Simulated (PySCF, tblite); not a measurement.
# FeNCl₄−: changes of charge

Aim: compute the changes of charge of FeNCl₄− (`[N]#[Fe-]([Cl])([Cl])([Cl])[Cl]`).

Programs: tblite 0.8.0 and PySCF 2.14.0, with routines of our own; each step states its level. All values are computed. Atoms count from 0.

## (1) The starting structure

6 atoms, charge -1, multiplicity 1; geometry from: start built from the parent or by distance geometry.

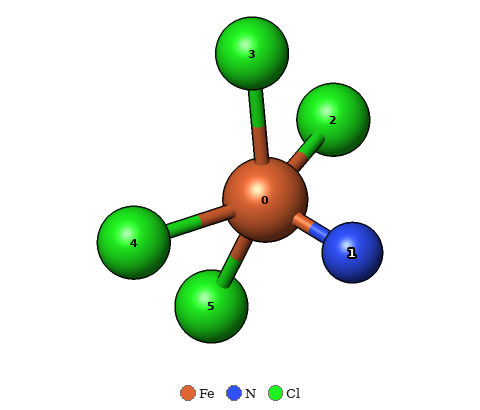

The starting geometry (iron orange, nitrogen blue, chlorine green); sticks join atoms by distance alone.

## (2) Geometry optimisation with GFN2-xTB

What the job is given:

```
{"job": {"kind": "relax", "xc": "GFN2-xTB", "basis": "xTB"}, "charge": -1, "multiplicity": 1}
Fe     0.016600    -0.006900     0.104900
N     -0.011400     0.004000     1.618500
Cl     2.072400     0.004000    -0.436400
Cl    -0.014100     2.071500    -0.451100
Cl    -2.059500    -0.013200    -0.424100
Cl     0.002200    -2.055400    -0.454900
```

Launch:

```sh
OMP_NUM_THREADS=1 python redox_run.py task.json out
```

This one command runs all jobs of the session in turn.

Standard output:

```text
step      E/eV     max force
  0    -670.22335    1.213
  1    -670.22906    0.942
  2    -670.23639    0.232
  3    -670.23763    0.112
  4    -670.23861    0.104
  5    -670.23896    0.068
  6    -670.23930    0.083
  7    -670.23954    0.073
  8    -670.23964    0.037
  9    -670.23967    0.016
 10    -670.23969    0.021
 11    -670.23971    0.018
 12    -670.23971    0.009
```

The steps of the relaxation:

```csv
step,energy from step 0 (eV),largest force (eV/Å)
0,0.0000,1.2132
1,-0.0057,0.9418
2,-0.0130,0.2318
3,-0.0143,0.1116
4,-0.0153,0.1044
5,-0.0156,0.0676
6,-0.0159,0.0834
7,-0.0162,0.0727
8,-0.0163,0.0372
9,-0.0163,0.0156
10,-0.0163,0.0213
11,-0.0164,0.0178
12,-0.0164,0.0092
```

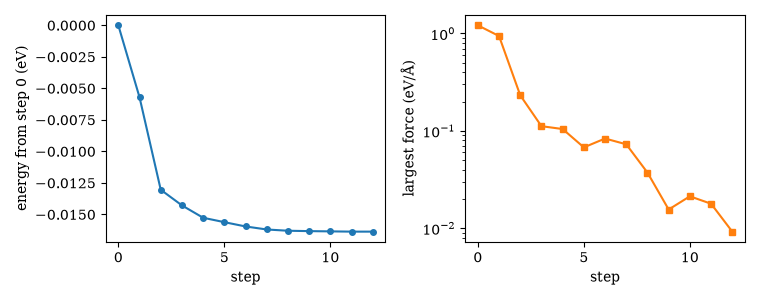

Energy and force, step by step.

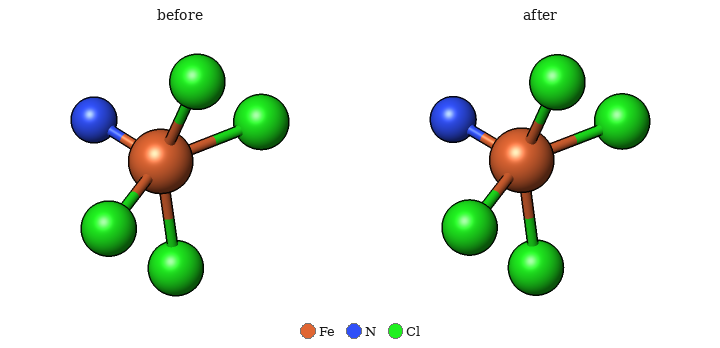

The geometry before (left) and after (right).

Distances of close pairs at the start and the end, largest changes first:

```csv
bond,before (Å),after (Å),change (Å)
Fe0–Cl3,2.152,2.126,-0.025
Fe0–N1,1.514,1.531,+0.017
Fe0–Cl4,2.142,2.129,-0.013
Fe0–Cl5,2.124,2.127,+0.003
Fe0–Cl2,2.126,2.129,+0.003
```

The end geometry stands in the next job.

## (3) Infrared spectrum with GFN2-xTB

What the job is given:

```
{"job": {"kind": "ir", "xc": "GFN2-xTB", "basis": "xTB"}, "charge": -1, "multiplicity": 1}
Fe     0.000985     0.000482     0.102691
N      0.001720     0.000859     1.633879
Cl     2.060104     0.008898    -0.437320
Cl    -0.006888     2.053061    -0.452808
Cl    -2.059437    -0.007756    -0.434150
Cl     0.009761    -2.051573    -0.455431
```

Standard output:

```text
mode    cm-1     km/mol
  1      42.0      0.00
  2     184.1      2.51
  3     188.1      1.77
  4     189.5      1.82
  5     216.3      0.00
  6     236.6      0.00
  7     252.7      0.01
  8     254.7      0.00
  9     321.3      0.97
 10     379.5     27.95
 11     381.5     27.89
 12    1195.7      1.65
ZPE 22.979  H(298)-E 47.776  G(298)-E -64.506 kJ/mol  S 376.60 J/(mol K)
```

Which atoms move in the most intense modes:

```csv
cm⁻¹,km/mol,atoms
184,2.5,"Fe0 42 %, Cl4 12 %, Cl3 12 %, Cl5 12 %"
188,1.8,"Cl4 28 %, Cl2 27 %, N1 22 %"
190,1.8,"Cl3 28 %, Cl5 28 %, N1 21 %"
321,1.0,"Cl3 22 %, Cl5 22 %, Cl2 21 %, Cl4 21 %"
380,27.9,"Fe0 66 %, Cl2 13 %, Cl4 12 %"
382,27.9,"Fe0 66 %, Cl3 13 %, Cl5 13 %"
1196,1.6,"N1 79 %, Fe0 21 %"
```

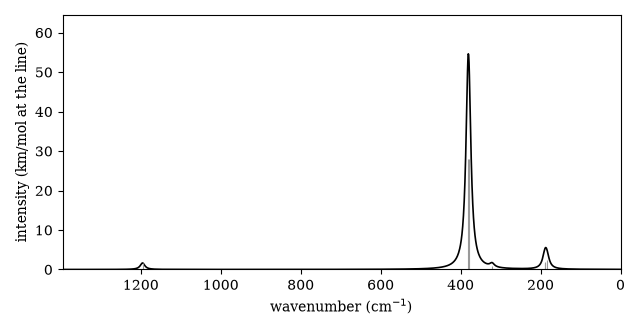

The infrared spectrum from these modes, unscaled. Lines are broadened to a width of 14 cm⁻¹ (Lorentzian).

## (4) Geometry optimisation at BP86-D3(BJ)/ma-def2-SVP

The job, as its differences from that of step 3:

```diff
@@ -1,2 +1,2 @@
-{"job": {"kind": "ir", "xc": "GFN2-xTB", "basis": "xTB"}, "charge": -1, "multiplicity": 1}
+{"job": {"xc": "BP86", "basis": "ma-def2-SVP", "d3": "d3bj", "grid": 1, "kind": "geom"}, "charge": -1, "multiplicity": 1}
 Fe     0.000985     0.000482     0.102691
```

Standard output:

```text
step   0  E = -3159.10150793  max force = 0.064519
step   1  E = -3159.11892768  max force = 0.018198
step   2  E = -3159.11946632  max force = 0.001280
step   3  E = -3159.11951273  max force = 0.000917
step   4  E = -3159.11951592  max force = 0.000157
optimisation converged
```

Run time: 99 s. Hardware: 1 thread of Intel Xeon Platinum 8375C at 2.90GHz, shared host; peak memory 0.46 GiB.

Along the way:

```csv
step,energy from step 0 (eV),largest force component (eV/Å)
0,0.0000,3.3177
1,-0.4740,0.9358
2,-0.4887,0.0658
3,-0.4899,0.0472
4,-0.4900,0.0081
```

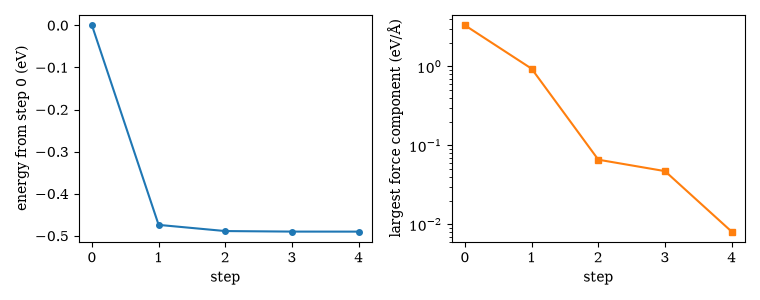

Energy and force, step by step.

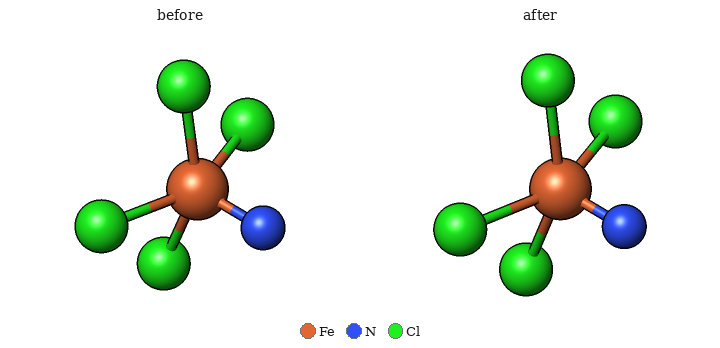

The geometry before (left) and after (right).

Distances of close pairs at the start and the end, largest changes first:

```csv
bond,before (Å),after (Å),change (Å)
Fe0–Cl2,2.129,2.258,+0.129
Fe0–Cl4,2.129,2.258,+0.129
Fe0–Cl3,2.126,2.255,+0.128
Fe0–Cl5,2.127,2.255,+0.128
Fe0–N1,1.531,1.488,-0.043
```

The end geometry stands in the next job.

```csv
at the end point,value
point group (found at 0.08 Å tolerance),C4v
"rotational constants (GHz, main isotopes)","1.290, 1.281, 0.752"
```

## (5) Single point (FeNCl₄−): B3LYP-D3(BJ)/ma-def2-SVP

Geometry: BP86-D3(BJ)/ma-def2-SVP.

What the job is given:

```
{"job": {"kind": "sp", "xc": "B3LYP", "basis": "ma-def2-SVP", "d3": "d3bj", "grid": 2}, "charge": -1, "multiplicity": 1}
Fe     0.001110     0.000432     0.103479
N      0.005419    -0.002065     1.591958
Cl     2.195390     0.004326    -0.429686
Cl    -0.003237     2.188250    -0.440976
Cl    -2.195847    -0.002169    -0.418642
Cl     0.003128    -2.185628    -0.447979
```

Standard output:

```text
coarse grid: 37840 points
cycle   1  E = -3146.4705463702  dE =  1.112e+01  |g| = 5.488e+00  |ddm| = 8.782e+00
cycle   2  E = -3107.2635087537  dE =  3.921e+01  |g| = 1.116e+01  |ddm| = 9.464e+01
cycle   3  E = -3146.2105998728  dE = -3.895e+01  |g| = 6.317e+00  |ddm| = 8.741e+01
cycle   4  E = -3148.7132953439  dE = -2.503e+00  |g| = 5.966e+00  |ddm| = 8.764e+00
cycle   5  E = -3156.3771524617  dE = -7.664e+00  |g| = 3.384e+00  |ddm| = 5.098e+00
cycle   6  E = -3152.3361640929  dE =  4.041e+00  |g| = 5.232e+00  |ddm| = 4.064e+00
cycle   7  E = -3154.6376060657  dE = -2.301e+00  |g| = 4.568e+00  |ddm| = 2.079e+00
cycle   8  E = -3154.8661605800  dE = -2.286e-01  |g| = 4.476e+00  |ddm| = 6.931e-01
cycle   9  E = -3154.7111000062  dE =  1.551e-01  |g| = 4.540e+00  |ddm| = 2.341e+00
cycle  10  E = -3143.8777090524  dE =  1.083e+01  |g| = 5.956e+00  |ddm| = 4.165e+01
cycle  11  E = -3149.8446086691  dE = -5.967e+00  |g| = 5.995e+00  |ddm| = 4.128e+01
...
cycle  48  E = -3158.7557612579  dE = -3.989e-02  |g| = 1.708e-01  |ddm| = 4.220e-01
cycle  49  E = -3158.7603154943  dE = -4.554e-03  |g| = 5.223e-02  |ddm| = 1.354e-01
cycle  50  E = -3158.7607290324  dE = -4.135e-04  |g| = 4.868e-03  |ddm| = 4.458e-02
cycle  51  E = -3158.7607370384  dE = -8.006e-06  |g| = 3.839e-03  |ddm| = 1.247e-02
cycle  52  E = -3158.7607410952  dE = -4.057e-06  |g| = 2.260e-03  |ddm| = 5.958e-03
cycle  53  E = -3158.7607423407  dE = -1.245e-06  |g| = 1.294e-03  |ddm| = 3.726e-03
cycle  54  E = -3158.7607427405  dE = -3.998e-07  |g| = 3.222e-04  |ddm| = 1.767e-03
cycle  55  E = -3158.7607427871  dE = -4.660e-08  |g| = 1.011e-04  |ddm| = 7.207e-04
cycle  56  E = -3158.7607428006  dE = -1.348e-08  |g| = 6.666e-05  |ddm| = 5.567e-04
cycle  57  E = -3158.7607428018  dE = -1.209e-09  |g| = 3.636e-05  |ddm| = 1.163e-04
converged SCF energy = -3158.7607428018
```

Wall time 21 s (1 thread of Intel Xeon Platinum 8375C at 2.90GHz, shared host); peak memory 0.59 GiB.

## (6) Single point (FeNCl₄ (-2) (doublet)): B3LYP-D3(BJ)/ma-def2-SVP

Geometry: BP86-D3(BJ)/ma-def2-SVP, that of another charge or spin state.

What the job is given:

```
{"job": {"kind": "sp", "xc": "B3LYP", "basis": "ma-def2-SVP", "d3": "d3bj", "grid": 2}, "charge": -2, "multiplicity": 2}
Fe     0.001110     0.000432     0.103479
N      0.005419    -0.002065     1.591958
Cl     2.195390     0.004326    -0.429686
Cl    -0.003237     2.188250    -0.440976
Cl    -2.195847    -0.002169    -0.418642
Cl     0.003128    -2.185628    -0.447979
```

Standard output:

```text
final grid: 71232 points
cycle   1  E = -3158.7210932495  dE =  3.815e-05  |g| = 1.153e-02  |ddm| = 7.144e-03
cycle   2  E = -3158.7191759659  dE =  1.917e-03  |g| = 8.176e-02  |ddm| = 4.937e-02
cycle   3  E = -3158.7211324162  dE = -1.956e-03  |g| = 2.061e-04  |ddm| = 4.302e-02
cycle   4  E = -3158.7211324573  dE = -4.111e-08  |g| = 1.316e-04  |ddm| = 5.087e-04
cycle   5  E = -3158.7211325046  dE = -4.733e-08  |g| = 7.555e-05  |ddm| = 6.297e-04
cycle   6  E = -3158.7211325576  dE = -5.300e-08  |g| = 6.321e-05  |ddm| = 9.078e-04
cycle   7  E = -3158.7211326391  dE = -8.149e-08  |g| = 2.826e-05  |ddm| = 2.458e-03
cycle   8  E = -3158.7211326454  dE = -6.326e-09  |g| = 1.359e-05  |ddm| = 5.817e-04
converged SCF energy = -3158.7211326454
```

It took 3.1 min on 1 thread of Intel Xeon Platinum 8375C at 2.90GHz, shared host; peak memory 0.65 GiB.

## (7) Single point (FeNCl4 (-2) (doublet)): B3LYP-D3(BJ)/ma-def2-SVP in acetonitrile

Geometry: BP86-D3(BJ)/ma-def2-SVP, that of another charge or spin state.

What the job is given:

```
{"job": {"kind": "sp", "xc": "B3LYP", "basis": "ma-def2-SVP", "d3": "d3bj", "grid": 2, "solvent": "acetonitrile"}, "charge": -2, "multiplicity": 2}
Fe     0.001110     0.000432     0.103479
N      0.005419    -0.002065     1.591958
Cl     2.195390     0.004326    -0.429686
Cl    -0.003237     2.188250    -0.440976
Cl    -2.195847    -0.002169    -0.418642
Cl     0.003128    -2.185628    -0.447979
```

Standard output:

```text
final grid: 71232 points
cycle   1  E = -3154.9800481174  dE =  3.924e+00  |g| = 2.888e+00  |ddm| = 6.360e+00
cycle   2  E = -3134.2370876902  dE =  2.074e+01  |g| = 6.105e+00  |ddm| = 3.218e+01
cycle   3  E = -3151.6053039358  dE = -1.737e+01  |g| = 3.987e+00  |ddm| = 3.005e+01
cycle   4  E = -3149.3920165940  dE =  2.213e+00  |g| = 4.201e+00  |ddm| = 3.327e+00
cycle   5  E = -3153.9862475909  dE = -4.594e+00  |g| = 3.279e+00  |ddm| = 2.092e+00
cycle   6  E = -3156.8390297849  dE = -2.853e+00  |g| = 2.289e+00  |ddm| = 1.704e+00
cycle   7  E = -3158.3458710635  dE = -1.507e+00  |g| = 1.332e+00  |ddm| = 1.594e+00
cycle   8  E = -3158.6442206444  dE = -2.983e-01  |g| = 1.049e+00  |ddm| = 8.751e-01
cycle   9  E = -3158.8240187923  dE = -1.798e-01  |g| = 7.488e-01  |ddm| = 3.976e-01
cycle  10  E = -3158.9916279538  dE = -1.676e-01  |g| = 2.326e-01  |ddm| = 8.393e-01
cycle  11  E = -3159.0085870213  dE = -1.696e-02  |g| = 3.830e-02  |ddm| = 2.384e-01
cycle  12  E = -3159.0091047972  dE = -5.178e-04  |g| = 7.969e-03  |ddm| = 5.291e-02
cycle  13  E = -3159.0091354822  dE = -3.068e-05  |g| = 5.115e-03  |ddm| = 1.662e-02
cycle  14  E = -3159.0091465702  dE = -1.109e-05  |g| = 1.124e-03  |ddm| = 5.115e-03
cycle  15  E = -3159.0091480091  dE = -1.439e-06  |g| = 7.895e-04  |ddm| = 2.153e-03
cycle  16  E = -3159.0091492873  dE = -1.278e-06  |g| = 2.486e-04  |ddm| = 2.525e-03
cycle  17  E = -3159.0091497800  dE = -4.926e-07  |g| = 2.189e-04  |ddm| = 1.475e-03
cycle  18  E = -3159.0091500651  dE = -2.852e-07  |g| = 1.800e-04  |ddm| = 1.029e-03
cycle  19  E = -3159.0091505650  dE = -4.999e-07  |g| = 1.429e-04  |ddm| = 2.365e-03
cycle  20  E = -3159.0091508211  dE = -2.560e-07  |g| = 8.601e-05  |ddm| = 2.236e-03
cycle  21  E = -3159.0091508700  dE = -4.895e-08  |g| = 8.171e-05  |ddm| = 1.200e-03
cycle  22  E = -3159.0091508746  dE = -4.576e-09  |g| = 1.567e-05  |ddm| = 2.544e-04
converged SCF energy = -3159.0091508746
```

Run time: 20 s. Hardware: 1 thread of Intel Xeon Platinum 8375C at 2.90GHz, shared host; peak memory 0.61 GiB.

## (8) Single point (FeNCl4−): B3LYP-D3(BJ)/ma-def2-SVP in acetonitrile

Geometry: BP86-D3(BJ)/ma-def2-SVP.

What the job is given:

```
{"job": {"kind": "sp", "xc": "B3LYP", "basis": "ma-def2-SVP", "d3": "d3bj", "grid": 2, "solvent": "acetonitrile"}, "charge": -1, "multiplicity": 1}
Fe     0.001110     0.000432     0.103479
N      0.005419    -0.002065     1.591958
Cl     2.195390     0.004326    -0.429686
Cl    -0.003237     2.188250    -0.440976
Cl    -2.195847    -0.002169    -0.418642
Cl     0.003128    -2.185628    -0.447979
```

Standard output:

```text
final grid: 71232 points
cycle   1  E = -3158.8306283432  dE =  4.437e-03  |g| = 1.844e-01  |ddm| = 3.130e-01
cycle   2  E = -3158.5342384720  dE =  2.964e-01  |g| = 1.444e+00  |ddm| = 7.456e-01
cycle   3  E = -3158.8325151207  dE = -2.983e-01  |g| = 1.216e-01  |ddm| = 7.039e-01
cycle   4  E = -3158.8357957621  dE = -3.281e-03  |g| = 2.155e-02  |ddm| = 1.221e-01
cycle   5  E = -3158.8358472842  dE = -5.152e-05  |g| = 8.386e-03  |ddm| = 1.372e-02
cycle   6  E = -3158.8358586216  dE = -1.134e-05  |g| = 5.580e-04  |ddm| = 9.138e-03
cycle   7  E = -3158.8358586801  dE = -5.841e-08  |g| = 7.176e-05  |ddm| = 5.453e-04
cycle   8  E = -3158.8358586812  dE = -1.172e-09  |g| = 2.267e-05  |ddm| = 9.270e-05
converged SCF energy = -3158.8358586812
```

Wall time 5.3 s (1 thread of Intel Xeon Platinum 8375C at 2.90GHz, shared host); peak memory 0.61 GiB.

## (9) Geometry optimisation with GFN2-xTB

This step treats FeNCl4 (-2) (doublet).

What the job is given:

```
{"job": {"kind": "relax", "xc": "GFN2-xTB", "basis": "xTB"}, "charge": -2, "multiplicity": 2}
Fe     0.017400    -0.005700     0.098200
N     -0.005300     0.006600     1.568900
Cl     2.212800    -0.003300    -0.426500
Cl    -0.005700     2.202900    -0.461600
Cl    -2.199100    -0.006000    -0.407300
Cl    -0.007900    -2.187400    -0.456800
```

Standard output:

```text
step      E/eV     max force
  0    -672.98053    4.686
  1    -673.25384    1.186
  2    -673.27316    0.474
  3    -673.27792    0.262
  4    -673.29057    0.377
  5    -673.29731    0.327
  6    -673.30346    0.386
  7    -673.30306    1.042
  8    -673.32998    0.932
  9    -673.35708    0.990
 10    -673.35550    1.642
 11    -673.43824    0.422
 12    -673.44108    0.164
 13    -673.44401    0.257
 14    -673.44781    0.304
 15    -673.45460    0.333
 16    -673.46217    0.345
 17    -673.46939    0.282
 18    -673.47486    0.227
 19    -673.47837    0.293
 20    -673.48436    0.365
 21    -673.50132    0.553
 22    -673.52686    0.957
 23    -673.55244    0.853
 24    -673.58154    0.689
 25    -673.60741    0.652
 26    -673.65341    0.587
 27    -673.72037    0.678
 28    -673.71704    2.030
 29    -673.75995    0.462
 30    -673.77117    0.422
 31    -673.78800    0.418
 32    -673.81961    0.452
 33    -673.84413    0.393
 34    -673.87088    0.650
 35    -673.89436    0.572
 36    -673.90211    0.357
 37    -673.90589    0.238
 38    -673.91135    0.211
 39    -673.91444    0.198
 40    -673.91532    0.096
 41    -673.91554    0.054
 42    -673.91585    0.054
 43    -673.91622    0.109
 44    -673.91658    0.117
 45    -673.91677    0.063
 46    -673.91683    0.024
 47    -673.91685    0.023
 48    -673.91689    0.037
 49    -673.91697    0.059
 50    -673.91712    0.082
 51    -673.91737    0.090
 52    -673.91762    0.061
 53    -673.91773    0.018
 54    -673.91775    0.013
 55    -673.91776    0.014
 56    -673.91778    0.012
 57    -673.91780    0.008
```

The steps of the relaxation: (not every step is listed)

```csv
step,energy from step 0 (eV),largest force (eV/Å)
0,0.0000,4.6865
1,-0.2733,1.1860
2,-0.2926,0.4739
3,-0.2974,0.2623
4,-0.3100,0.3774
5,-0.3168,0.3268
6,-0.3229,0.3861
7,-0.3225,1.0417
8,-0.3494,0.9315
12,-0.4606,0.1640
16,-0.4816,0.3447
20,-0.5038,0.3646
24,-0.6010,0.6891
28,-0.7365,2.0305
32,-0.8391,0.4525
36,-0.9216,0.3571
40,-0.9348,0.0958
44,-0.9360,0.1173
48,-0.9364,0.0369
52,-0.9371,0.0610
53,-0.9372,0.0183
54,-0.9372,0.0129
55,-0.9372,0.0138
56,-0.9372,0.0122
57,-0.9373,0.0081
```

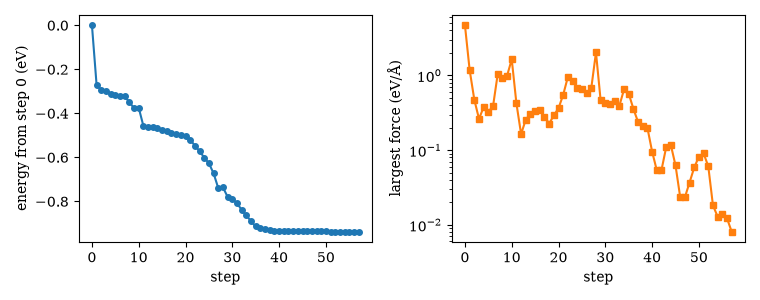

Energy and force, step by step.

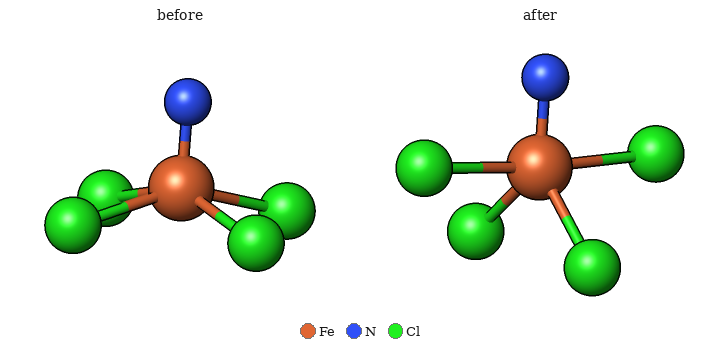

The geometry before (left) and after (right).

Distances of close pairs at the start and the end, largest changes first:

```csv
bond,before (Å),after (Å),change (Å)
Fe0–Cl2,2.257,2.397,+0.140
Fe0–Cl4,2.273,2.400,+0.127
Fe0–Cl3,2.279,2.204,-0.075
Fe0–N1,1.471,1.534,+0.063
Fe0–Cl5,2.251,2.205,-0.046
```

The final coordinates are the input of the step that follows.

## (10) Infrared spectrum with GFN2-xTB

What the job is given:

```
{"job": {"kind": "ir", "xc": "GFN2-xTB", "basis": "xTB"}, "charge": -2, "multiplicity": 2}
Fe     0.003023     0.002332     0.165397
N      0.000247     0.015236     1.699086
Cl     2.398027     0.017747     0.272556
Cl    -0.004643     1.681942    -1.261166
Cl    -2.395139    -0.004140     0.268056
Cl     0.010693    -1.705990    -1.228925
```

Standard output:

```text
mode    cm-1     km/mol
  1      61.4      0.69
  2      88.0      3.57
  3     102.3     95.46
  4     127.3      0.04
  5     133.2      0.02
  6     142.0      9.70
  7     154.8     24.81
  8     178.0      4.22
  9     228.2      1.05
 10     244.4    110.75
 11     273.2     15.62
 12    1182.9      7.60
ZPE 17.441  H(298)-E 45.811  G(298)-E -79.578 kJ/mol  S 420.56 J/(mol K)
```

The strongest bands and the atoms that carry them (share of the mass-weighted mode):

```csv
cm⁻¹,km/mol,atoms
88,3.6,"Cl2 26 %, Cl4 26 %, Cl5 22 %, Cl3 22 %"
102,95.5,"Fe0 29 %, Cl4 23 %, Cl2 22 %, N1 17 %"
142,9.7,"Cl2 34 %, Cl4 33 %, Fe0 13 %"
155,24.8,"Fe0 40 %, Cl3 22 %, Cl5 21 %"
178,4.2,"N1 41 %, Cl5 26 %, Cl3 25 %"
244,110.8,"Fe0 65 %, Cl5 13 %, Cl3 13 %"
273,15.6,"Cl3 29 %, Cl5 28 %, Fe0 27 %"
1183,7.6,"N1 79 %, Fe0 21 %"
```

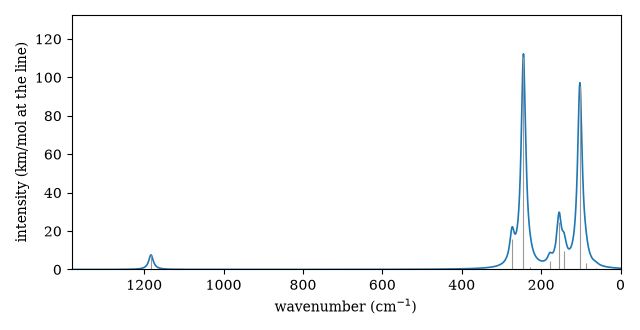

The infrared spectrum from these modes, unscaled. Lines are broadened to a width of 14 cm⁻¹ (Lorentzian).

(Part 1 of 2 ends here.)
